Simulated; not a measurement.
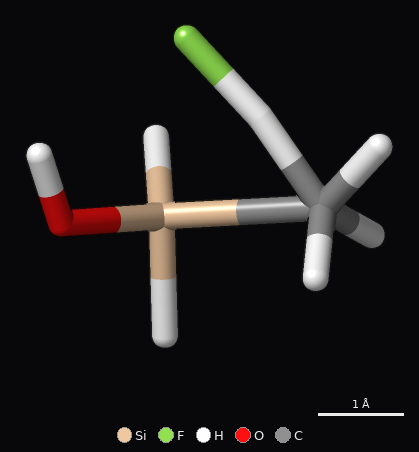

This is the input geometry for a constrained relaxation of CH₇FOSi. A stick model, seen at a tilt.

The reaction that was planned forms Si1–C7, F2–H6 and breaks Si1–F2, H6–C7 (atoms numbered from 1 in input order).

Theory: RKS PBE0-D4/def2-SVP.

Input
```yaml
crystal:
  periodic: [false, false, false]
  atoms:
    - {symbol: Si, position_ang: [-0.765000, 0.246300, -0.580100]}
    - {symbol: F, position_ang: [1.541800, 0.605800, -0.872300]}
    - {symbol: H, position_ang: [-0.509300, -0.225800, -1.923000]}
    - {symbol: H, position_ang: [-2.109500, -0.064100, -0.105800]}
    - {symbol: O, position_ang: [-0.718100, 1.814000, -0.232100]}
    - {symbol: H, position_ang: [1.036100, -0.177800, -0.008100]}
    - {symbol: C, position_ang: [0.323500, -0.916200, 0.801300]}
    - {symbol: H, position_ang: [0.077300, 2.305300, -0.437100]}
    - {symbol: H, position_ang: [-0.154200, -1.866900, 0.582400]}
    - {symbol: H, position_ang: [1.359900, -1.198700, 1.046200]}
    - {symbol: H, position_ang: [-0.082500, -0.521900, 1.728600]}
basis:
  gaussian: {orbitals: def2-SVP}
hamiltonian: {xc: pbe0, dispersion: d4}
relax: {f_tol: 0.04, max_steps: 150, escape_saddle: false, constraints: [{distance: [0, 6]}, {distance: [1, 5]}, {distance: [0, 1]}, {distance: [5, 6]}]}
```

Command:
```bash
dft run in.yaml --threads 4 --pin off --events-out ev --progress --plain --max-ram 9574MiB
```

Where does the constrained relaxation end?

Answer. Over 7 geometry steps the energy falls by 16.3 kJ/mol. The largest force component left free by the constraints goes from 1.3 to 0.016 eV/Å. H8 moves most after the best rigid fit: 0.25 Å. By element the largest moves are H 0.25 Å, F 0.17 Å, O 0.10 Å, Si 0.03 Å, C 0.02 Å. Some distances before and after: Si1–O5 1.607 → 1.643 Å, Si1–H3 1.446 → 1.480 Å, Si1–H4 1.459 → 1.488 Å, O5–H8 0.957 → 0.974 Å. Among the angles between lasting bonds that change: Si1–O5–H8 118.6° → 105.5°, H4–Si1–O5 99.4° → 105.2°, Si1–C7–H10 140.6° → 136.3°. Cost: 21 s on 4 threads of AMD EPYC, on a shared host.

Step by step:

```json
{"step": "0", "E − E(0), kJ/mol": "0.00", "largest force component, eV/Å": "1.3444"}
{"step": "1", "E − E(0), kJ/mol": "-10.70", "largest force component, eV/Å": "0.8141"}
{"step": "2", "E − E(0), kJ/mol": "-13.20", "largest force component, eV/Å": "0.4406"}
{"step": "3", "E − E(0), kJ/mol": "-15.10", "largest force component, eV/Å": "0.3048"}
{"step": "4", "E − E(0), kJ/mol": "-16.03", "largest force component, eV/Å": "0.2634"}
{"step": "5", "E − E(0), kJ/mol": "-16.12", "largest force component, eV/Å": "0.1501"}
{"step": "6", "E − E(0), kJ/mol": "-16.23", "largest force component, eV/Å": "0.0762"}
{"step": "7", "E − E(0), kJ/mol": "-16.26", "largest force component, eV/Å": "0.0157"}
```

Final geometry:

```xyz
11

Si   -0.7791    0.2703   -0.5677
F     1.5194    0.7341   -0.7617
H    -0.5874   -0.3009   -1.9199
H    -2.1088   -0.1344   -0.0352
O    -0.6812    1.8877   -0.2958
H     0.9850   -0.0881    0.0477
C     0.3047   -0.9110    0.8013
H     0.2414    2.1293   -0.4930
H    -0.1464   -1.8637    0.4849
H     1.3706   -1.1504    0.9833
H    -0.1181   -0.5729    1.7562
```

The end point in the same view:

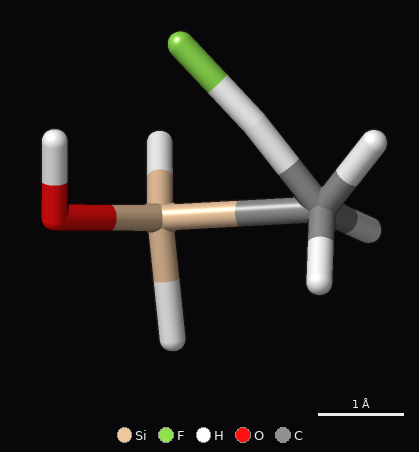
